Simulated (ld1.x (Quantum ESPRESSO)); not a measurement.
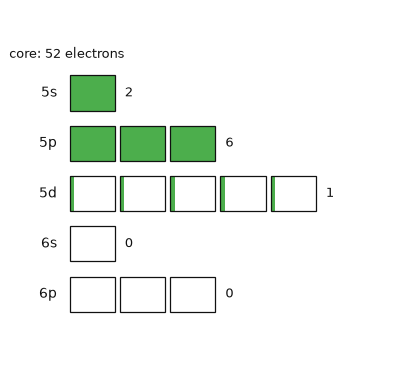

The valence shells of the reference configuration: a box for each of the 2l + 1 orbitals, shaded by the share of the shell that is filled, with the electron count at the right.

**Pseudopotential generation: Eu (part 1 of 2)**

System: europium (Eu, Z = 63), core [Kr] 4d10 4f6, reference valence 5s2 5p6 5d1 6s0 6p0 (an ion of charge +2), valence charge 11.
Method: ultrasoft potential, LDA (PZ), non-relativistic, made with ld1.x (Quantum ESPRESSO) 7.5.

**The input**
```
 &input
   title='Eu', zed=63., rel=0, dft='PZ', iswitch=3,
   config='[Xe] 4f6 5d1 5f-2 6s0 6p0',
   nld=4, rlderiv=3.55, eminld=-6.0, emaxld=5.0, deld=0.02
 /
 &inputp
   pseudotype=3, tm=.true., lloc=-1, rcloc=2.55,
   nlcc=.false.,
   file_pseudopw='Eu.UPF', file_wfcaegen='ae.wfc', file_wfcncgen='nc.wfc', file_beta='beta', file_chi='chi', file_wfcusgen='us.wfc'
 /
7
5S  1  0   2.00   0.00  2.00  2.35  0.0
6S  2  0   0.00   0.00  2.00  2.35  0.0
5P  2  1   6.00   0.00  2.05  2.35  0.0
6P  3  1   0.00   0.00  2.05  2.35  0.0
5D  3  2   1.00   0.00  2.90  3.25  0.0
5D  3  2   0.00   0.05  2.90  3.25  0.0
5F  4  3  -2.00   0.30  2.40  2.80  0.0
 &test
   configts(1)='5s2 5p6 5d1 6s0 6p0'
 /
```

**Input of the test run**
```
 &input
   title='Eu', zed=63., rel=0, dft='PZ', iswitch=2,
   config='[Xe] 4f6 5d1 5f-2 6s0 6p0'
 /
 &test
   file_pseudo='Eu.UPF', nconf=10,
   configts(1)='5s2 5p6 5d1 6s0 6p0',
   configts(2)='5s2 5p6 5d1 6s2 6p0',
   configts(3)='5s2 5p6 5d1 6s1 6p0',
   configts(4)='5s2 5p6 5d0 6s0 6p0',
   configts(5)='5s2 5p5 5d1 6s2 6p0',
   configts(6)='5s1 5p6 5d1 6s2 6p0',
   configts(7)='5s2 5p6 5d2 6s1 6p0',
   configts(8)='5s2 5p6 5d1.5 6s1.5 6p0',
   configts(9)='5s2 5p6 5d1 6s0 6p0', lsdts(9)=1,
   configts(10)='5s2 5p6 5d1 6s2 6p0', lsdts(10)=1
 /
```

Hardware: 1 CPU thread, shared host.

Run as:
```bash
ld1.x < Eu.in > Eu.out
```

**Log**
```
     Program LD1 v.7.5

     !!!!!!!!!!!!!!!!!!! WARNING !!!!!!!!!!!!!!!!!!!!!!!
     Message from routine ld1_readin:
     US requires at least two energies per channel 5F
     !!!!!!!!!!!!!!!!!!!!!!!!!!!!!!!!!!!!!!!!!!!!!!!!!!!
     --------------------------- All-electron run ----------------------------

     Eu

     atomic number is 63.00
     dft =PZ   lsd =0 sic =0 latt =0  beta=0.20 tr2=1.0E-14
     Exchange-correlation= PZ
                           (   1   1   0   0   0   0   0)
     mesh =1261 r(mesh) = 100.16965 a.u. xmin = -7.00 dx = 0.01250
     1 Ry =  13.60569312 eV

     n l     nl                  e(Ry)          e(Ha)          e(eV)
     1 0     1S 1( 2.00)     -3346.1294     -1673.0647    -45526.4092
     2 0     2S 1( 2.00)      -531.9518      -265.9759     -7237.5729
     2 1     2P 1( 6.00)      -505.8966      -252.9483     -6883.0744
     3 0     3S 1( 2.00)      -117.7550       -58.8775     -1602.1380
     3 1     3P 1( 6.00)      -106.1798       -53.0899     -1444.6500
     4 0     4S 1( 2.00)       -24.0929       -12.0465      -327.8007
     4 1     4P 1( 6.00)       -19.6012        -9.8006      -266.6878
     3 2     3D 1(10.00)       -84.5389       -42.2694     -1150.2097
     5 0     5S 1( 2.00)        -4.1117        -2.0559       -55.9429
     5 1     5P 1( 6.00)        -2.8841        -1.4421       -39.2402
     4 2     4D 1(10.00)       -11.5975        -5.7988      -157.7924
     4 3     4F 1( 6.00)        -1.9165        -0.9582       -26.0750
     5 2     5D 1( 1.00)        -1.1638        -0.5819       -15.8345
     6 0     6S 1( 0.00)        -1.0305        -0.5153       -14.0212
     6 1     6P 1( 0.00)        -0.7641        -0.3820       -10.3955

     final scf error:  7.4E-15 reached in  26 iterations

     Etot =  -20837.588512 Ry,  -10418.794256 Ha, -283509.834716 eV

     Ekin =   20828.672083 Ry,   10414.336041 Ha,  283388.520515 eV
     Encl =  -49370.523995 Ry,  -24685.261997 Ha, -671720.198793 eV
     Eh   =    8155.575492 Ry,    4077.787746 Ha,  110962.257389 eV
     Exc  =    -451.312092 Ry,    -225.656046 Ha,   -6140.413828 eV

     normalization and overlap integrals

     s(1S/1S) =  1.000000  <r> =   0.0241  <r2> =    0.0008  r(max) =   0.0161
     s(2S/2S) =  1.000000  <r> =   0.1027  <r2> =    0.0124  r(max) =   0.0880
     s(2P/2P) =  1.000000  <r> =   0.0871  <r2> =    0.0092  r(max) =   0.0685
     s(3S/3S) =  1.000000  <r> =   0.2658  <r2> =    0.0805  r(max) =   0.2452
     s(3P/3P) =  1.000000  <r> =   0.2554  <r2> =    0.0754  r(max) =   0.2304
     s(4S/4S) =  1.000000  <r> =   0.5998  <r2> =    0.4057  r(max) =   0.5595
     s(4P/4P) =  1.000000  <r> =   0.6142  <r2> =    0.4288  r(max) =   0.5666
     s(3D/3D) =  1.000000  <r> =   0.2270  <r2> =    0.0605  r(max) =   0.1839
     s(5S/5S) =  1.000000  <r> =   1.4424  <r2> =    2.3383  r(max) =   1.2929
     s(5P/5P) =  1.000000  <r> =   1.6155  <r2> =    2.9558  r(max) =   1.4111
     s(4D/4D) =  1.000000  <r> =   0.6513  <r2> =    0.4918  r(max) =   0.5737
     s(4F/4F) =  1.000000  <r> =   0.8466  <r2> =    0.9220  r(max) =   0.5737
     s(5D/5D) =  1.000000  <r> =   2.3322  <r2> =    6.3184  r(max) =   1.8811
     s(6S/6S) =  1.000000  <r> =   3.5632  <r2> =   14.1695  r(max) =   3.2199
     s(6P/6P) =  1.000000  <r> =   4.1951  <r2> =   19.6948  r(max) =   3.7881

     ------------------------ End of All-electron run ------------------------

     --------------------- Generating US pseudopotential ---------------------

      Generating local potential from pseudized AE potential:
      Matching radius rcloc =   2.5500

      Local pseudo, rcloc= 2.539 Estimated cut-off energy=     3.61 Ry

      Wfc   5S  rcut= 1.978  Using Troullier-Martins method
      Wfc-us  5S rcutus= 2.356  Estimated cut-off energy=    10.01 Ry

      Wfc   6S  rcut= 1.978  Using Troullier-Martins method
      Wfc-us  6S rcutus= 2.356  Estimated cut-off energy=    20.36 Ry

      Wfc   5P  rcut= 2.028  Using Troullier-Martins method
      Wfc-us  5P rcutus= 2.356  Estimated cut-off energy=    15.20 Ry

      Wfc   6P  rcut= 2.028  Using Troullier-Martins method
      Wfc-us  6P rcutus= 2.356  Estimated cut-off energy=    27.79 Ry

      Wfc   5D  rcut= 2.877  Using Troullier-Martins method
      Wfc-us  5D rcutus= 3.260  Estimated cut-off energy=    11.16 Ry

      Wfc   5D  rcut= 2.877  Using Troullier-Martins method
      Wfc-us  5D rcutus= 3.260  Estimated cut-off energy=    20.20 Ry

      Wfc   5F  rcut= 2.415  Using Troullier-Martins method
      Wfc-us  5F rcutus= 2.806  Estimated cut-off energy=    19.08 Ry

     ------------------- End of pseudopotential generation -------------------

     --------------------------- All-electron run ----------------------------

     Eu

     atomic number is 63.00
     dft =PZ   lsd =0 sic =0 latt =0  beta=0.20 tr2=1.0E-14
     Exchange-correlation= PZ
                           (   1   1   0   0   0   0   0)
     mesh =1261 r(mesh) = 100.16965 a.u. xmin = -7.00 dx = 0.01250
     1 Ry =  13.60569312 eV

     n l     nl                  e(Ry)          e(Ha)          e(eV)
     1 0     1S 1( 2.00)     -3346.1294     -1673.0647    -45526.4092
     2 0     2S 1( 2.00)      -531.9518      -265.9759     -7237.5729
     2 1     2P 1( 6.00)      -505.8966      -252.9483     -6883.0744
     3 0     3S 1( 2.00)      -117.7550       -58.8775     -1602.1380
     3 1     3P 1( 6.00)      -106.1798       -53.0899     -1444.6500
     4 0     4S 1( 2.00)       -24.0929       -12.0465      -327.8007
     4 1     4P 1( 6.00)       -19.6012        -9.8006      -266.6878
     3 2     3D 1(10.00)       -84.5389       -42.2694     -1150.2097
     5 0     5S 1( 2.00)        -4.1117        -2.0559       -55.9429
     5 1     5P 1( 6.00)        -2.8841        -1.4421       -39.2402
     4 2     4D 1(10.00)       -11.5975        -5.7988      -157.7924
     4 3     4F 1( 6.00)        -1.9165        -0.9582       -26.0750
     5 2     5D 1( 1.00)        -1.1638        -0.5819       -15.8345
     6 0     6S 1( 0.00)        -1.0305        -0.5153       -14.0212
     6 1     6P 1( 0.00)        -0.7641        -0.3820       -10.3955

     final scf error:  7.4E-15 reached in  26 iterations

     Etot =  -20837.588512 Ry,  -10418.794256 Ha, -283509.834716 eV

     Ekin =   20828.672083 Ry,   10414.336041 Ha,  283388.520515 eV
     Encl =  -49370.523995 Ry,  -24685.261997 Ha, -671720.198793 eV
     Eh   =    8155.575492 Ry,    4077.787746 Ha,  110962.257389 eV
     Exc  =    -451.312092 Ry,    -225.656046 Ha,   -6140.413828 eV

     normalization and overlap integrals

     s(1S/1S) =  1.000000  <r> =   0.0241  <r2> =    0.0008  r(max) =   0.0161
     s(2S/2S) =  1.000000  <r> =   0.1027  <r2> =    0.0124  r(max) =   0.0880
     s(2P/2P) =  1.000000  <r> =   0.0871  <r2> =    0.0092  r(max) =   0.0685
     s(3S/3S) =  1.000000  <r> =   0.2658  <r2> =    0.0805  r(max) =   0.2452
     s(3P/3P) =  1.000000  <r> =   0.2554  <r2> =    0.0754  r(max) =   0.2304
     s(4S/4S) =  1.000000  <r> =   0.5998  <r2> =    0.4057  r(max) =   0.5595
     s(4P/4P) =  1.000000  <r> =   0.6142  <r2> =    0.4288  r(max) =   0.5666
     s(3D/3D) =  1.000000  <r> =   0.2270  <r2> =    0.0605  r(max) =   0.1839
     s(5S/5S) =  1.000000  <r> =   1.4424  <r2> =    2.3383  r(max) =   1.2929
     s(5P/5P) =  1.000000  <r> =   1.6155  <r2> =    2.9558  r(max) =   1.4111
     s(4D/4D) =  1.000000  <r> =   0.6513  <r2> =    0.4918  r(max) =   0.5737
     s(4F/4F) =  1.000000  <r> =   0.8466  <r2> =    0.9220  r(max) =   0.5737
     s(5D/5D) =  1.000000  <r> =   2.3322  <r2> =    6.3184  r(max) =   1.8811
     s(6S/6S) =  1.000000  <r> =   3.5632  <r2> =   14.1695  r(max) =   3.2199
     s(6P/6P) =  1.000000  <r> =   4.1951  <r2> =   19.6948  r(max) =   3.7881

     ------------------------ End of All-electron run ------------------------

     Computing logarithmic derivative in   3.53649
     Computing logarithmic derivative in   3.53649
     Computing the partial wave expansion
     R is outside the sphere for l=    0 j= 0.00
     R is outside the sphere for l=    0 j= 0.00
     R is outside the sphere for l=    1 j= 0.00
     R is outside the sphere for l=    1 j= 0.00
     R is outside the sphere for l=    2 j= 0.00
     R is outside the sphere for l=    2 j= 0.00
     R is outside the sphere for l=    3 j= 0.00

     ---------------------- Testing the pseudopotential ----------------------

     Eu

     atomic number is 63.00   valence charge is 11.00
     dft =PZ   lsd =0 sic =0 latt =0  beta=0.20 tr2=1.0E-14
     mesh =1261 r(mesh) = 100.16965 xmin = -7.00 dx = 0.01250

     n l     nl             e AE (Ry)        e PS (Ry)    De AE-PS (Ry)
     1 0     5S   1( 2.00)       -4.11173       -4.11173        0.00000
     2 1     5P   1( 6.00)       -2.88410       -2.88410        0.00000
     3 2     5D   1( 1.00)       -1.16381       -1.16381        0.00000
     2 0     6S   1( 0.00)       -1.03054       -0.87548       -0.15506  !
     3 1     6P   1( 0.00)       -0.76405       -0.68519       -0.07886  !

     eps = 5.4E-23  iter =  1

     Etot =  -20837.588512 Ry,  -10418.794256 Ha, -283509.834716 eV
     Etotps =   -68.411922 Ry,     -34.205961 Ha,    -930.791619 eV

     Ekin =      19.949445 Ry,       9.974723 Ha,     271.426027 eV
     Encl =    -118.890889 Ry,     -59.445445 Ha,   -1617.592952 eV
     Ehrt =      44.213445 Ry,      22.106722 Ha,     601.554559 eV
     Ecxc =      -8.091372 Ry,      -4.045686 Ha,    -110.088720 eV
     Epseu=      -5.592551 Ry,      -2.796276 Ha,     -76.090535 eV

     ---------------------- End of pseudopotential test ----------------------
```

**Output of the test run (extracts)**
```
     ---------------------- Testing the pseudopotential ----------------------

     Eu

     atomic number is 63.00   valence charge is 11.00
     dft =PZ   lsd =0 sic =0 latt =0  beta=0.20 tr2=1.0E-14
     mesh =1261 r(mesh) = 100.16965 xmin = -7.00 dx = 0.01250

     n l     nl             e AE (Ry)        e PS (Ry)    De AE-PS (Ry)
     1 0     5S   1( 2.00)       -4.11173       -4.11173        0.00000
     2 1     5P   1( 6.00)       -2.88410       -2.88410        0.00000
     3 2     5D   1( 1.00)       -1.16381       -1.16381        0.00000
     2 0     6S   1( 0.00)       -1.03054       -0.87548       -0.15506  !
     3 1     6P   1( 0.00)       -0.76405       -0.68519       -0.07886  !

     eps = 7.9E-21  iter =  1

     Etot =  -20837.588512 Ry,  -10418.794256 Ha, -283509.834716 eV
     Etotps =   -68.411922 Ry,     -34.205961 Ha,    -930.791620 eV

     Ekin =      19.949445 Ry,       9.974723 Ha,     271.426027 eV
     Encl =    -118.890889 Ry,     -59.445445 Ha,   -1617.592952 eV
     Ehrt =      44.213445 Ry,      22.106722 Ha,     601.554559 eV
     Ecxc =      -8.091372 Ry,      -4.045686 Ha,    -110.088720 eV
     Epseu=      -5.592551 Ry,      -2.796276 Ha,     -76.090535 eV

     ---------------------- End of pseudopotential test ----------------------

     ---------------------- Testing the pseudopotential ----------------------

     Eu

     atomic number is 63.00   valence charge is 11.00
     dft =PZ   lsd =0 sic =0 latt =0  beta=0.20 tr2=1.0E-14
     mesh =1261 r(mesh) = 100.16965 xmin = -7.00 dx = 0.01250

     n l     nl             e AE (Ry)        e PS (Ry)    De AE-PS (Ry)
     1 0     5S   1( 2.00)       -3.13986       -3.22400        0.08413  !
     2 1     5P   1( 6.00)       -1.91706       -2.00304        0.08598  !
     3 2     5D   1( 1.00)       -0.26037       -0.33468        0.07432  !
     2 0     6S   1( 2.00)       -0.28457       -0.24667       -0.03790  !
     3 1     6P   1( 0.00)       -0.11076       -0.12133        0.01057  !

     eps = 6.2E-15  iter = 15

     Etot =  -20838.891839 Ry,  -10419.445919 Ha, -283527.567379 eV
     Etotps =   -69.541773 Ry,     -34.770887 Ha,    -946.164027 eV
     dEtot_ae =      -1.303327 Ry
     dEtot_ps =      -1.129851 Ry,   Delta E=      -0.173476 Ry

     Ekin =      21.465936 Ry,      10.732968 Ha,     292.058938 eV
     Encl =    -128.758312 Ry,     -64.379156 Ha,   -1751.846076 eV
     Ehrt =      52.896451 Ry,      26.448225 Ha,     719.692876 eV
     Ecxc =      -8.610243 Ry,      -4.305121 Ha,    -117.148323 eV
     Epseu=      -6.535605 Ry,      -3.267803 Ha,     -88.921441 eV

     ---------------------- End of pseudopotential test ----------------------

     ---------------------- Testing the pseudopotential ----------------------

     Eu

     atomic number is 63.00   valence charge is 11.00
     dft =PZ   lsd =0 sic =0 latt =0  beta=0.20 tr2=1.0E-14
     mesh =1261 r(mesh) = 100.16965 xmin = -7.00 dx = 0.01250

     n l     nl             e AE (Ry)        e PS (Ry)    De AE-PS (Ry)
     1 0     5S   1( 2.00)       -3.59014       -3.63358        0.04345  !
     2 1     5P   1( 6.00)       -2.36594       -2.41048        0.04454  !
     3 2     5D   1( 1.00)       -0.68422       -0.72405        0.03983  !
     2 0     6S   1( 1.00)       -0.64780       -0.56443       -0.08337  !
     3 1     6P   1( 0.00)       -0.42935       -0.40936       -0.02000  !

     eps = 7.5E-15  iter = 15

     Etot =  -20838.429235 Ry,  -10419.214618 Ha, -283521.273342 eV
     Etotps =   -69.138840 Ry,     -34.569420 Ha,    -940.681834 eV
     dEtot_ae =      -0.840724 Ry
     dEtot_ps =      -0.726917 Ry,   Delta E=      -0.113806 Ry

     Ekin =      20.868967 Ry,      10.434484 Ha,     283.936767 eV
     Encl =    -124.224372 Ry,     -62.112186 Ha,   -1690.158680 eV
     Ehrt =      48.690313 Ry,      24.345156 Ha,     662.465452 eV
     Ecxc =      -8.346907 Ry,      -4.173454 Ha,    -113.565462 eV
     Epseu=      -6.126840 Ry,      -3.063420 Ha,     -83.359911 eV

     ---------------------- End of pseudopotential test ----------------------

     ---------------------- Testing the pseudopotential ----------------------

     Eu

     atomic number is 63.00   valence charge is 11.00
     dft =PZ   lsd =0 sic =0 latt =0  beta=0.20 tr2=1.0E-14
     mesh =1261 r(mesh) = 100.16965 xmin = -7.00 dx = 0.01250

     n l     nl             e AE (Ry)        e PS (Ry)    De AE-PS (Ry)
     1 0     5S   1( 2.00)       -4.92736       -4.94230        0.01495  !
     2 1     5P   1( 6.00)       -3.68059       -3.69140        0.01080  !
     3 2     5D   1( 0.00)       -1.86747       -1.86616       -0.00131
     2 0     6S   1( 0.00)       -1.54886       -1.33933       -0.20953  !
     3 1     6P   1( 0.00)       -1.22157       -1.08843       -0.13314  !

     eps = 9.3E-15  iter = 17

     Etot =  -20836.079544 Ry,  -10418.039772 Ha, -283489.304165 eV
     Etotps =   -66.900444 Ry,     -33.450222 Ha,    -910.226916 eV
     dEtot_ae =       1.508968 Ry
     dEtot_ps =       1.511478 Ry,   Delta E=      -0.002510 Ry

     Ekin =      18.191012 Ry,       9.095506 Ha,     247.501321 eV
     Encl =    -109.471873 Ry,     -54.735937 Ha,   -1489.440716 eV
     Ehrt =      37.140500 Ry,      18.570250 Ha,     505.322242 eV
     Ecxc =      -7.373599 Ry,      -3.686800 Ha,    -100.322931 eV
     Epseu=      -5.386483 Ry,      -2.693241 Ha,     -73.286833 eV

     ---------------------- End of pseudopotential test ----------------------

     ---------------------- Testing the pseudopotential ----------------------

     Eu

     atomic number is 63.00   valence charge is 11.00
     dft =PZ   lsd =0 sic =0 latt =0  beta=0.20 tr2=1.0E-14
     mesh =1261 r(mesh) = 100.16965 xmin = -7.00 dx = 0.01250

     n l     nl             e AE (Ry)        e PS (Ry)    De AE-PS (Ry)
     1 0     5S   1( 2.00)       -3.92811       -4.06424        0.13613  !
     2 1     5P   1( 5.00)       -2.67748       -2.80366        0.12618  !
     3 2     5D   1( 1.00)       -0.89630       -0.99619        0.09989  !
     2 0     6S   1( 2.00)       -0.74632       -0.66729       -0.07903  !
     3 1     6P   1( 0.00)       -0.49835       -0.47723       -0.02113  !

     eps = 9.1E-15  iter = 16

     Etot =  -20836.604773 Ry,  -10418.302386 Ha, -283496.450263 eV
     Etotps =   -67.147333 Ry,     -33.573666 Ha,    -913.586003 eV
     dEtot_ae =       0.983739 Ry
     dEtot_ps =       1.264589 Ry,   Delta E=      -0.280850 Ry

     Ekin =      19.058458 Ry,       9.529229 Ha,     259.303532 eV
     Encl =    -119.035126 Ry,     -59.517563 Ha,   -1619.555396 eV
     Ehrt =      45.055790 Ry,      22.527895 Ha,     613.015256 eV
     Ecxc =      -7.761951 Ry,      -3.880975 Ha,    -105.606719 eV
     Epseu=      -4.464504 Ry,      -2.232252 Ha,     -60.742676 eV

     ---------------------- End of pseudopotential test ----------------------

     ---------------------- Testing the pseudopotential ----------------------

     Eu

     atomic number is 63.00   valence charge is 11.00
     dft =PZ   lsd =0 sic =0 latt =0  beta=0.20 tr2=1.0E-14
     mesh =1261 r(mesh) = 100.16965 xmin = -7.00 dx = 0.01250

     n l     nl             e AE (Ry)        e PS (Ry)    De AE-PS (Ry)
     1 0     5S   1( 1.00)       -3.96236       -4.13114        0.16879  !
     2 1     5P   1( 6.00)       -2.70632       -2.85175        0.14544  !
     3 2     5D   1( 1.00)       -0.91063       -1.01790        0.10727  !
     2 0     6S   1( 2.00)       -0.74897       -0.67144       -0.07753  !
     3 1     6P   1( 0.00)       -0.49960       -0.47698       -0.02262  !

     eps = 7.6E-15  iter = 14

     Etot =  -20835.351435 Ry,  -10417.675718 Ha, -283479.397737 eV
     Etotps =   -65.878155 Ry,     -32.939078 Ha,    -896.317965 eV
     dEtot_ae =       2.237077 Ry
     dEtot_ps =       2.533767 Ry,   Delta E=      -0.296690 Ry

     Ekin =      19.585027 Ry,       9.792513 Ha,     266.467865 eV
     Encl =    -118.189428 Ry,     -59.094714 Ha,   -1608.049092 eV
     Ehrt =      44.640883 Ry,      22.320441 Ha,     607.370153 eV
     Ecxc =      -7.697387 Ry,      -3.848694 Ha,    -104.728288 eV
     Epseu=      -4.217250 Ry,      -2.108625 Ha,     -57.378603 eV

     ---------------------- End of pseudopotential test ----------------------
```

(Continued in part 2.) Outcome of the run: generated, but the overlap operator is not positive, so unusable; the Bessel test doesn't meet the 5s level.

Run time: the calculation behind this took 2.1 s (wall time) on one thread (processor not recorded).
